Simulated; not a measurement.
# Stack of 1T-CaBr2 under 1T-PbCl2, shifted by a third of the diagonal in a perpendicular field, part 2 of 2

Aim: how the stack of 1T-CaBr2 under 1T-PbCl2, shifted by a third of the diagonal screens a field along its normal, and what the field does to its bands. A positive field points along +c.

Plane-wave DFT, PBE-D3(BJ), built-in PAW.

So far, gap on the k-mesh (eV): step 2 (relaxing the slab) 3.12.

## Step 3: Atoms held, field 0, start network

A sawtooth potential applies the field, turning back in the middle of the vacuum. With the dipole correction the typed value is the field outside the slab. The induced dipole is small, so the SCF threshold is tight.

The cell differs from the one that the last finished run ended in (c 49.168 → 27.064 Å).

Contents of input.yaml:

```yaml
crystal:
  lattice:
    - [4.2831456949, 0.0, 0.0]
    - [-2.1415728474, 3.7093129799, 0.0]
    - [0.0, 0.0, 27.0640259233]
  atoms:
    - { symbol: Br, position: [0.6666666667, 0.3333333333, 0.3325447598] }
    - { symbol: Ca, position: [0.0, 0.0, 0.3896596024] }
    - { symbol: Br, position: [0.3333333333, 0.6666666667, 0.4462335637] }
    - { symbol: Cl, position: [0.0, 0.0, 0.5536866227] }
    - { symbol: Pb, position: [0.3333333333, 0.6666666667, 0.6103016467] }
    - { symbol: Cl, position: [0.6666666667, 0.3333333333, 0.6674552402] }
kpoints:
  mp_grid: { grid: [12, 12, 1] }
  band_path:
    path: [[0, 0, 0], [0.5, 0, 0], [0.33333333, 0.33333333, 0], [0, 0, 0]]
    npoints: 16
hamiltonian:
  xc: pbe
  dispersion: d3bj
scf:
  occupations: { method: fermi_dirac, width: 0.02585 }
  convergence: { dr2_threshold: 1.0e-10 }
efield:
  axis: 3
  dipole_correction: true
  ramp_position: 0.97
  ramp_width: 0.06
  amplitude: 0
output:
  dos: { projected: true, e_range: [-6, 5] }
  write_potential: true
  write_density: true
  volumetric_format: npy
  elf: true
```

On the command line:

```
$ dft run input.yaml --threads 2 --pin off --max-ram 4096MiB --backend cpu --events-out ev --progress --plain --runs-dir out
```

Numbers of over 12 decimals in the logs are rounded to 6 here.

The program printed:

```text
[...]
Crystal: 6 atoms, lattice volume = 429.980 Å³
Basis set: ecut = 420 eV, 8341 PW (Γ)
Bands: 32, of which v1, the nominal top of the filled ones, is band 26 counted from 1 (25 counted from 0)
Symmetry: 6 space group operations
[...]
k-points: 19 of 144 (time reversal used)
[...]
SCF iter   1: F=—  HF=-21459.377696 eV  |F-HF|=—  |Δ(HF+E_count)|=         —  Δρ=6.26e-4  dr2=8.70e-3  ethr=1.77e-3  p=-0.007 e·Å  D=-2.84e-3 V/Å  ΔV_dip=0.08 eV  dr2_dipole=3.25e-5  V_vac-E_F(+/−)=5.87/5.79 eV  ⟨swp⟩=15.7  Hψ=4410  notcnv=0  defer=2
efield: sawtooth ramp at fractional position 0.9700 (set: `efield.ramp_position`, or a place that a band, a saddle search or an elastic batch's reference lends), width 0.0600; the density the first Hamiltonian is built on has a dipole p = -0.007 e·Å; the dipole correction subtracts the counter field D = -2.84e-3 V/Å, which shifts the + side's vacuum level by +0.08 eV against the − side's; the planar-averaged density in the ramp window peaks in size at 5.4e-6 e/Å³
[...]
SCF iter   2: F=—  HF=-21459.381346 eV  |F-HF|=—  |Δ(HF+E_count)|=   3.65e-3  Δρ=5.32e-4  dr2=3.77e-3  ethr=1.67e-5  p=-0.002 e·Å  D=-8.22e-4 V/Å  ΔV_dip=0.02 eV  dr2_dipole=1.35e-4  V_vac-E_F(+/−)=5.75/5.73 eV  ⟨swp⟩=2.7  Hψ=1383  notcnv=0  defer=32
[...]
SCF iter  10: F=-21459.380495 eV  HF=-21459.380495 eV  |F-HF|=1.46e-11  |Δ(HF+E_count)|=  2.36e-10  Δρ=6.14e-8  dr2=2.72e-11  ethr=1.00e-12  p=-0.004 e·Å  D=-1.49e-3 V/Å  ΔV_dip=0.04 eV  dr2_dipole=2.14e-14  V_vac-E_F(+/−)=5.74/5.70 eV  ⟨swp⟩=9.5  Hψ=1914  notcnv=0
SCF 1 converged in 10 iterations: F = -21459.380495 eV  dr2 = 2.72e-11
[...]
NSCF: frozen V_eff on 49 k-points
efield: sawtooth ramp at fractional position 0.9700 (kept from the solve that this one continues, or follows in the run), width 0.0600; the density the first Hamiltonian is built on has a dipole p = -0.004 e·Å; the dipole correction subtracts the counter field D = -1.49e-3 V/Å, which shifts the + side's vacuum level by +0.04 eV against the − side's; the planar-averaged density in the ramp window peaks in size at 2.9e-8 e/Å³
[...]
SCF converged after 10 iterations
Free energy (F): -21459.380495 eV
[...]
Internal energy: -21459.380495 eV  (E = F + TS)
E sigma→0 (E₀):  -21459.380495 eV
Fermi energy:    -1.338000 eV
Dipole field:    D = -0.001488 V/Å  (p = -0.003537 e·Å, saw-weighted, corrected)
Work function:   Φ+ = 5.7406 eV   Φ− = 5.7003 eV
Levels:          The Fermi level and band energies are counted from a zero that moves with the ramp; work functions are not
[...]
--- Band table (eV; the first three rows and the last of 19) ---
  k-point 0: bands = [... 22 lower, -3.6589, -3.2722, -3.2722, -3.0901, 0.2023, 1.9918, 1.9918, 2.1541, ... 2 higher]
  k-point 1: bands = [... 22 lower, -3.5302, -3.3910, -3.3072, -3.0718, 0.3685, 1.8454, 2.0485, 2.3084, ... 2 higher]
  k-point 2: bands = [... 22 lower, -3.6777, -3.4008, -3.2912, -3.0945, 0.7373, 1.6785, 2.1923, 2.2360, ... 2 higher]
  k-point 18: bands = [... 22 lower, -3.8210, -3.7610, -3.6926, -2.9226, 2.0492, 2.0702, 2.4705, 2.7879, ... 2 higher]
```

Elapsed: 71 s, on 2 threads of Intel Xeon at 2.50GHz (Skylake/Cascade Lake), shared host; peak memory 0.83 GiB.

Numbers from this step:

```yaml
dipole_along_the_normal: -0.003537 e·Å
gap_along_the_path: 3.125 eV
smallest_direct_gap_along_the_path: 3.292 eV
step_between_the_vacuum_levels: 0.04028 eV
ionisation_energy_upper_face: 7.325 eV
electron_affinity_upper_face: 4.200 eV
ionisation_energy_lower_face: 7.285 eV
gap_the_smaller_of_path_and_mesh: 3.125 eV
```

Running mean over a fixed 2.7 Å (it still follows the layers) of the planar mean; the ramp of the sawtooth is left out. The electron's electrostatic potential energy less the Fermi level by z:

```tsv
z (Å)	electron's electrostatic potential energy less the Fermi level (eV)
4	5.70
6	5.68
8	1.38
10	-4.62
12	-2.49
14	1.78
16	-4.49
18	-1.36
20	5.28
22	5.74
```

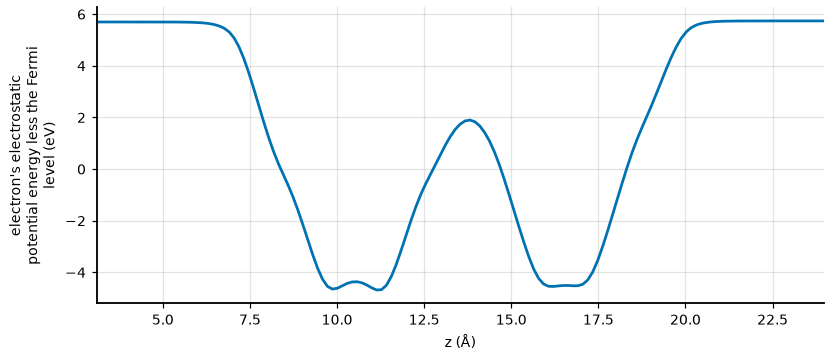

Electron's electrostatic potential energy less the Fermi level against z.

The density of states has structure finer than the step of the table below, so its rows give means over 0.5 eV, whole bins alone (the curve runs from -6 to 3.51 eV). Peaks (eV: height): -3.49: 17.4, -3.33: 25.8, -2.86: 33.7, -2.66: 28.1, -2.50: 32.3, -2.42: 64.0, -1.78: 16.8.

Density of states against energy, zero at the Fermi level of the run, which the smearing sets inside the gap; means over each step:

```tsv
energy (eV)	density of states (states/eV a cell)
-5.0	0
-4.5	2.40
-4.0	5.06
-3.5	9.93
-3.0	10.8
-2.5	13.6
-2.0	6.70
-1.5	1.63
-1.0	0
-0.5	0
0.0	0
0.5	0
1.0	0
1.5	0.109
2.0	0.499
2.5	2.27
3.0	3.19
```

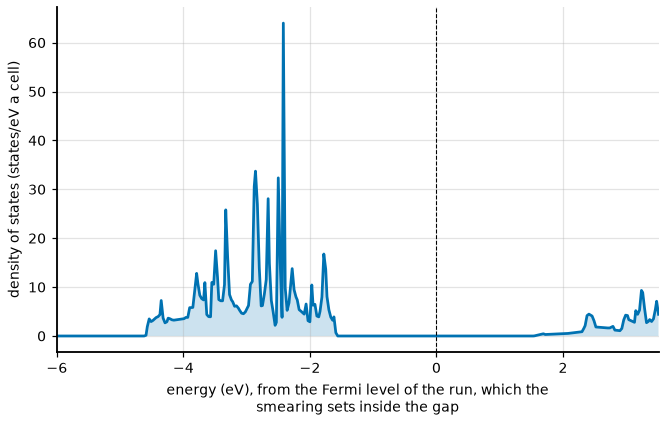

Density of states against energy.

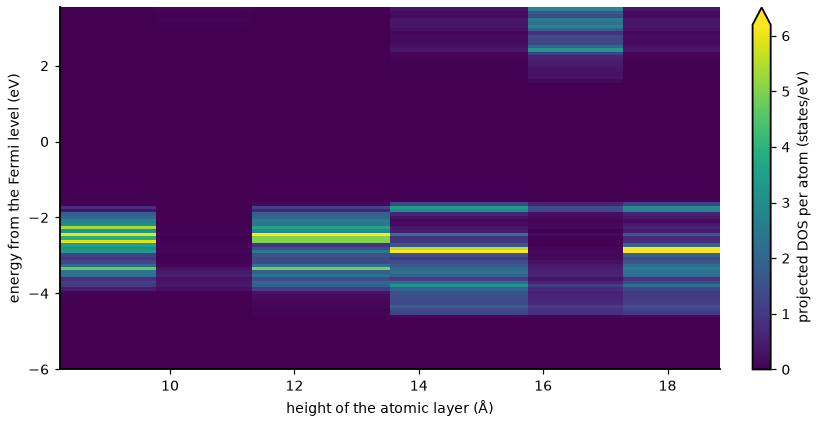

Projected DOS per atom over height of the atomic layer and energy from the Fermi level. Layers: Br Ca Br Cl Pb Cl from below.

The electronic bands at the labelled points (eV, zero at the Fermi level of the run, which the smearing sets inside the gap):

```tsv
point	band 23	band 24	band 25	band 26	band 27	band 28	band 29	band 30
Γ	-2.32	-1.93	-1.93	-1.75	1.54	3.33	3.33	3.49
M	-2.50	-2.41	-2.31	-1.90	2.38	3.14	3.94	3.99
K	-2.48	-2.42	-2.35	-1.58	3.39	3.41	3.81	4.13
Γ	-2.32	-1.93	-1.93	-1.75	1.54	3.33	3.33	3.49
```

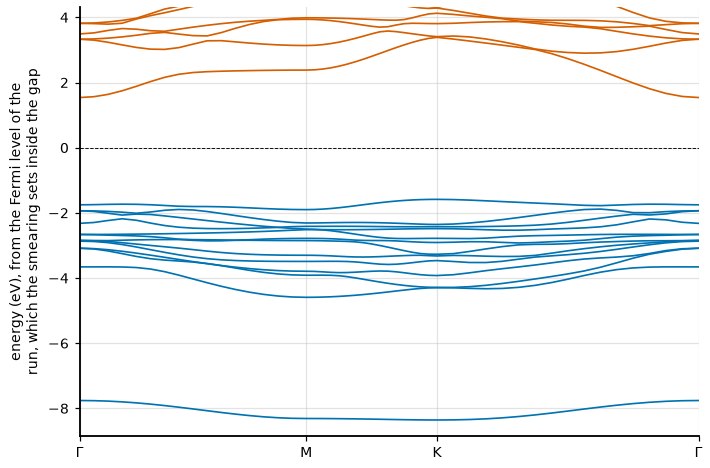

Electronic bands along the path; lines of filled and empty bands in two colours.

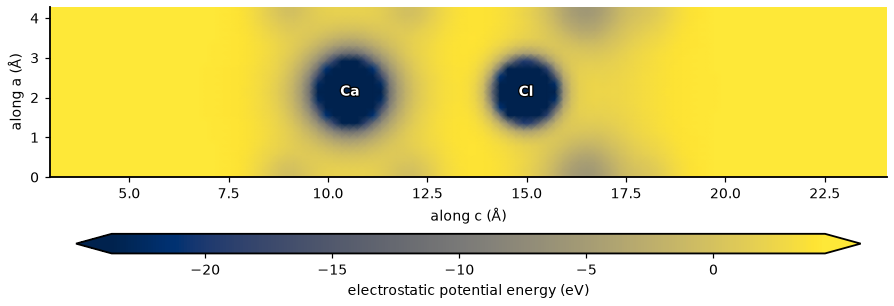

Electrostatic potential energy in the ca plane at fractional y = 0.000, with atoms of Ca and Cl within 0.2 Å of it. With pseudopotentials it is smooth inside the atoms' cores, unlike the true potential. The map starts off the cell's origin, so that atoms lie inside it. The far vacuum is left out of the map.

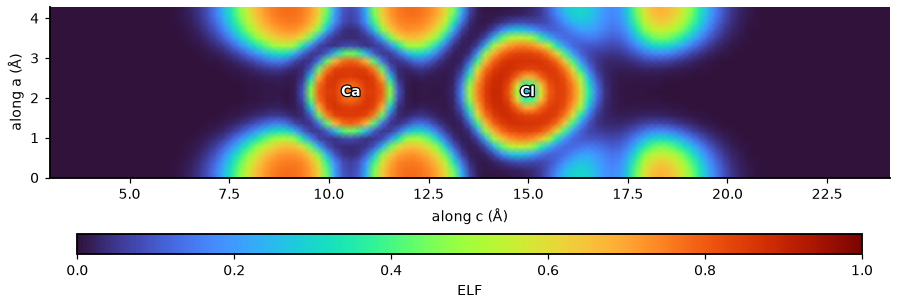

ELF in the ca plane at fractional y = 0.000, with atoms of Ca and Cl within 0.2 Å of it. It is the smooth field of the valence electrons, not physical close to the nuclei. The map starts off the cell's origin, so that atoms lie inside it. The far vacuum is left out of the map.

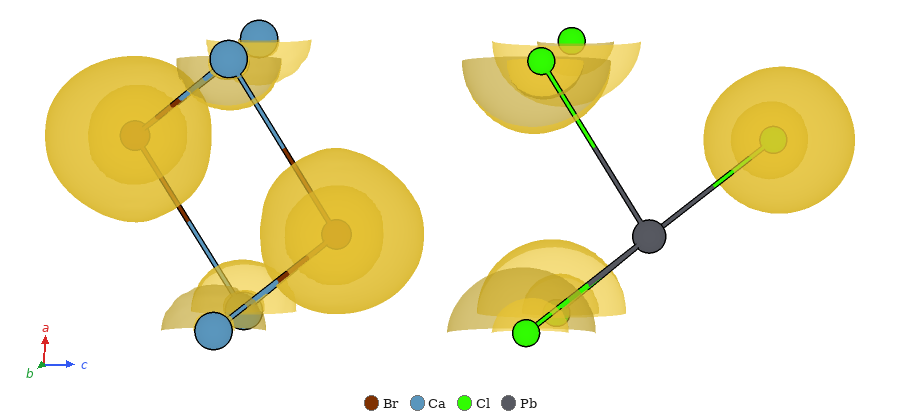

Surface of ELF = 0.82. Bonds to atoms that aren't drawn are left out.

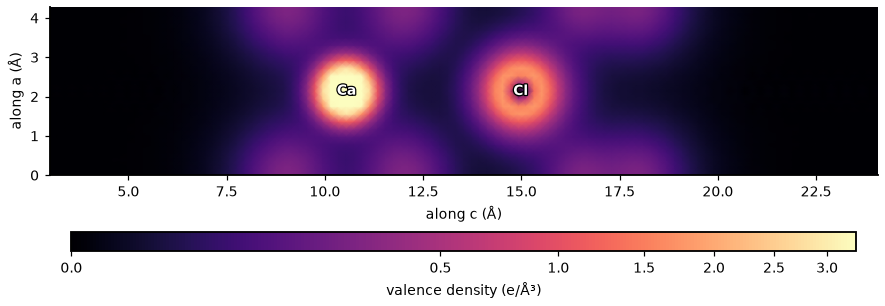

Valence density in the ca plane at fractional y = 0.000, with atoms of Ca and Cl within 0.2 Å of it. It is the smooth field of the valence electrons, not physical close to the nuclei. The map starts off the cell's origin, so that atoms lie inside it. The colour scale is stretched toward low values. The far vacuum is left out of the map.

The gap is 3.12 eV, with the valence edge 7.33 eV and the conduction edge 4.20 eV under the upper vacuum level. Spin-orbit coupling, left out in this run, matters for the bands of elements this heavy.

## Step 4: Single point, field 0.1 V/Å

Edit input.yaml of step 3 so:

```diff
@@ -26,7 +26,6 @@
   dipole_correction: true
-  ramp_position: 0.97
-  ramp_width: 0.06
-  amplitude: 0
+  ramp_position: 0.9527
+  ramp_width: 0.0879
+  amplitude: 0.1
 output:
-  dos: { projected: true, e_range: [-6, 5] }
   write_potential: true
@@ -34,2 +33 @@
   volumetric_format: npy
-  elf: true
```

The program printed:

```text
[...]
Crystal: 6 atoms, lattice volume = 429.980 Å³
Basis set: ecut = 420 eV, 8341 PW (Γ)
Bands: 32, of which v1, the nominal top of the filled ones, is band 26 counted from 1 (25 counted from 0)
Symmetry: 6 space group operations
[...]
k-points: 19 of 144 (time reversal used)
[...]
k-point 0: bands = [... 22 lower, -3.6107, -3.3630, -3.3630, -3.0981, 0.3007, 2.0469, 2.0908, 2.0908, ... 2 higher]
  k-point 1: bands = [... 22 lower, -3.5227, -3.4575, -3.3979, -3.0725, 0.4671, 1.9359, 2.1475, 2.2123, ... 2 higher]
  k-point 2: bands = [... 22 lower, -3.7276, -3.4907, -3.3171, -3.0553, 0.8362, 1.7742, 2.1471, 2.2915, ... 2 higher]
  k-point 18: bands = [... 22 lower, -3.8341, -3.8148, -3.7990, -2.8297, 2.1395, 2.1695, 2.5621, 2.7063, ... 2 higher]
[key lines of the parts left out:]
SCF converged after 12 iterations
Free energy (F): -21459.383749 eV
Fermi energy:    -1.242546 eV
Dipole field:    D = 0.028880 V/Å  (p = 0.068625 e·Å, saw-weighted, corrected)
```

Run time: 79 s. Hardware: 2 threads; peak memory 0.75 GiB; 2.6 min of CPU time.

The dipole is 0.0686 e·Å, 0.0722 e·Å from its value without field, and the gap 3.130 eV.

## Step 5: Atoms held, field -0.1 V/Å

Edit input.yaml of step 4 so:

```diff
@@ -28,3 +28,3 @@
   ramp_width: 0.0879
-  amplitude: 0.1
+  amplitude: -0.1
 output:
```

The program printed:

```text
[...]
Crystal: 6 atoms, lattice volume = 429.980 Å³
Basis set: ecut = 420 eV, 8341 PW (Γ)
Bands: 32, of which v1, the nominal top of the filled ones, is band 26 counted from 1 (25 counted from 0)
Symmetry: 6 space group operations
[...]
k-points: 19 of 144 (time reversal used)
[...]
k-point 0: bands = [... 22 lower, -3.7127, -3.1783, -3.1783, -3.0581, 0.1035, 1.8923, 1.8923, 2.2549, ... 2 higher]
  k-point 1: bands = [... 22 lower, -3.5685, -3.3047, -3.2133, -3.0395, 0.2694, 1.7489, 1.9490, 2.4032, ... 2 higher]
  k-point 2: bands = [... 22 lower, -3.6171, -3.3161, -3.3067, -3.0672, 0.6378, 1.5802, 2.0928, 2.3249, ... 2 higher]
  k-point 18: bands = [... 22 lower, -3.7761, -3.7076, -3.5784, -3.0121, 1.9549, 1.9705, 2.3746, 2.8724, ... 2 higher]
[key lines of the parts left out:]
SCF converged after 12 iterations
Free energy (F): -21459.384457 eV
Fermi energy:    -1.424170 eV
Dipole field:    D = -0.031869 V/Å  (p = -0.075727 e·Å, saw-weighted, corrected)
```

The job ended after 79 s (2 threads; peak memory 0.74 GiB).

The dipole is -0.0757 e·Å, -0.0722 e·Å from its value without field, and the gap 3.116 eV.

## Step 6: Response, atoms held

This step: plane-wave DFT, PBE-D3(BJ), built-in PAW; response to a field along the normal, atoms held.

The dipoles give the slope, and the difference of two potentials shows where the field is screened.

Numbers from this step:

| Quantity | Value |
| --- | --- |
| equivalent conductor thickness p/(ε₀AE) | 8.220 Å |
| distance between the outer atoms | 9.064 Å |

The dipole of the cell by applied field:

```tsv
applied field (V/Å)	dipole of the cell (e·Å)
-0.1000	-0.0757
0.0000	-0.00354
0.1000	0.0686
```

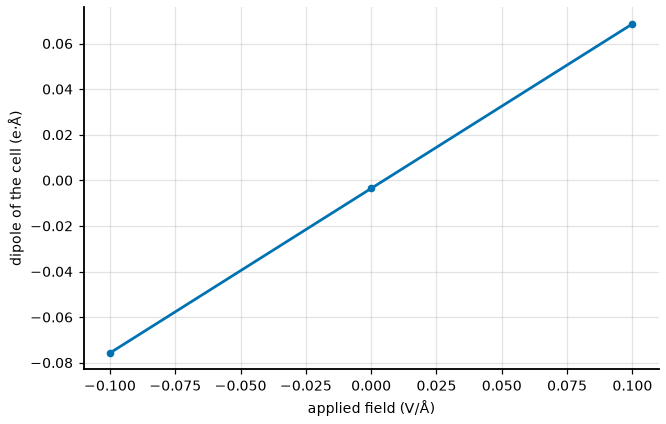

Dipole of the cell against applied field.

Local field over the applied field, running mean. From the potentials at -0.1 and 0.1 V/Å; running mean over 2.8 Å. Table of local field over applied field by z:

```tsv
z (Å)	local field over applied field
5	0.997
6	0.973
7	0.832
8	0.556
9	0.326
10	0.253
11	0.253
12	0.306
13	0.418
14	0.441
15	0.313
16	0.177
17	0.172
18	0.324
19	0.600
20	0.862
21	0.980
22	0.998
```

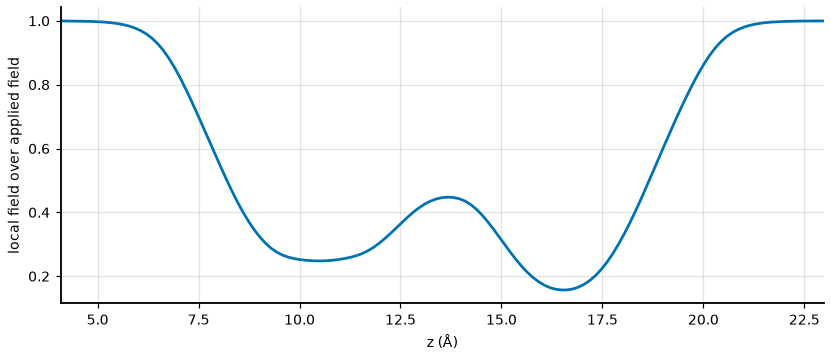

Local field over applied field, plotted against z.

The induced electron density oscillates, so the rows of the table below give means over windows of 3.1 Å about each position, cut where the curve ends. Its maxima inside the range that stand out by 2 % of the span (Å: e/Å³ per V/Å): 8.0: 0.00336, 11.1: 0.00124, 14.2: 0.00237, 16.9: 3.1e-4. Its minima: 9.9: -0.00130, 13.0: -0.00265, 16.2: -2.9e-4, 18.9: -0.00313.

Electrons, planar mean, per unit field. Induced electron density against z; means over each step:

```tsv
z (Å)	induced electron density (e/Å³ per V/Å)
5.64	1.8e-4
8.74	0.00102
11.84	-5.3e-4
14.94	8.2e-4
18.04	-0.00127
21.14	-2.3e-4
```

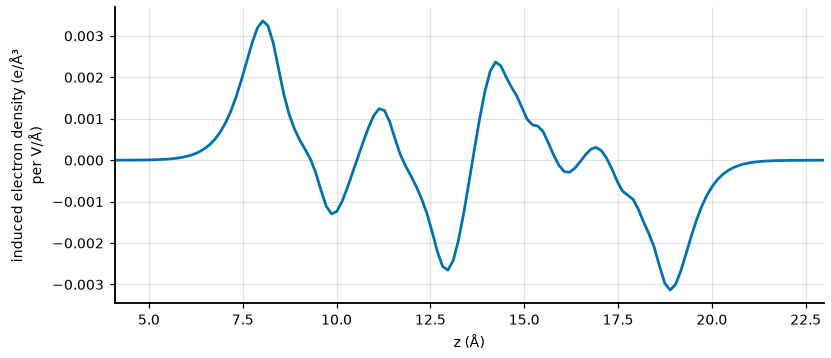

Induced electron density, plotted against z.

The smaller of the gaps on the path and on the k-mesh, counted as 0 under 0.03 eV; in a wide-gap layer a fall can come from a state in the tilted vacuum. The gap by applied field:

```tsv
applied field (V/Å)	gap (eV)
-0.1000	3.12
0.0000	3.12
0.1000	3.13
```

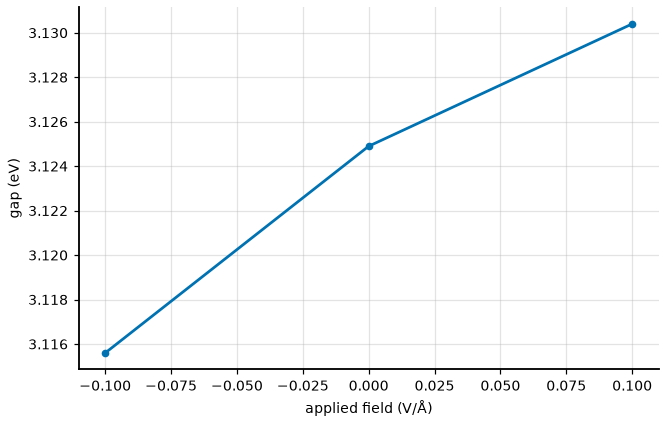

Gap, plotted against applied field.

By hand: between -0.1 and 0.1 V/Å the dipole changes by 0.1444 e·Å, a slope of 0.7218 e·Å²/V. A perfect conductor of thickness t has p = ε₀AEt, so t = 180.95 × 0.7218 / 15.888 = 8.22 Å (e/ε₀ = 180.95 V·Å, A in Å²).

The induced dipole is that of a conductor 8.22 Å thick.

## Step 7: What came out

| Item | Value |
| --- | --- |
| gap without field | 3.12 eV |
| ionisation energy, upper face | 7.33 eV |
| electron affinity, upper face | 4.20 eV |
| step between the vacuum levels | 0.0403 eV |
| equivalent conductor thickness, atoms held | 8.22 Å |

The induced dipole equals that of a perfect conductor 8.22 Å thick, while the outer atoms lie 9.06 Å apart; an out-of-plane ε follows only once a thickness t is chosen, by 1 − 1/ε = 8.22 Å / t. The two faces differ: the vacuum level above lies 0.04 eV higher than the one below. The gap stays within 0.01 eV of 3.12 eV over the fields run, up to 0.1 V/Å in size. Semilocal functionals give gaps that are too small, and excitons are not included. Spin-orbit coupling is left out, which matters for the bands of elements this heavy.

[Logs are printed without paths, hosts, clocks, repeated set-up lines and the standing remarks that a program may print on its own settings, such as how far it seeks lower states.]

[Hosts, paths, dates, database ids (printed as entryN), source tags and the programs' standing remarks are cut or masked in the printed files.]

[Maps of the electrostatic potential energy from the program leave out the sawtooth potential of an applied field or a dipole correction, so their vacuum need not be flat; planar profiles and work functions include it.]
